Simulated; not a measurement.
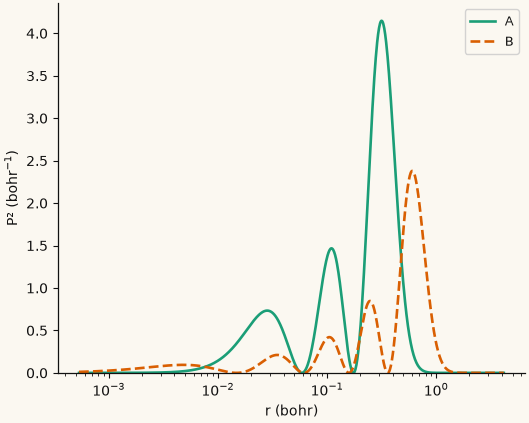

The plutonium ion Pu¹⁴⁺ in the configuration [Xe] 4f14 5d10 6s2. Method: scalar-relativistic Kohn-Sham, LB94 model potential, spin-unpolarised, spherical densities, finite nucleus; computed with the in-house radial solver.

The plot shows the radial probability densities P² of 5s and 4p.

**Which curve belongs to which orbital?**

A is 4p; B is 5s. 4p: outer maximum at 0.316 bohr, ⟨r⟩ = 0.334 bohr, 2 nodes, eigenvalue −1411 eV; 5s: outer maximum at 0.604 bohr, ⟨r⟩ = 0.631 bohr, 4 nodes, eigenvalue −588.7 eV.

Cost: the run behind this needed 16 s of wall time on one thread (processor not recorded).
